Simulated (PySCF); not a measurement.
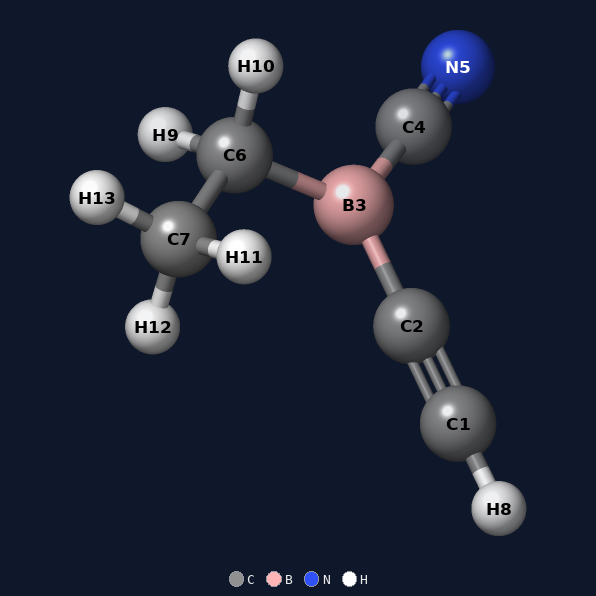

Computed geometry: GFN2-xTB optimisation. No frequency run is at hand to confirm it as a minimum. Method: delta-SCF UKS SCAN, pcX-2 on the ionised atom, pcseg-1 elsewhere, spin-free X2C (PySCF 2.14.0).

Give the core-electron binding energies (to vacuum) of C1 1s, C2 1s, B3 1s, C4 1s, N5 1s, C6 1s, C7 1s.

| atom | level | binding energy (eV) |
| --- | --- | --- |
| C1 | 1s | 291.2 |
| C2 | 1s | 290.9 |
| B3 | 1s | 196.9 |
| C4 | 1s | 291.7 |
| N5 | 1s | 405.1 |
| C6 | 1s | 290.6 |
| C7 | 1s | 290.7 |

The geometry is semi-empirical. Around B such bond lengths and angles can be off by a tenth of an ångström or more and by several degrees, and values that hang on the shape move with them.

Cost: the PySCF run behind this (13 atoms in its input) took 2 min (wall time) on one thread of Arm Neoverse N1, with a peak memory of 0.48 GiB. The host was shared with other jobs.
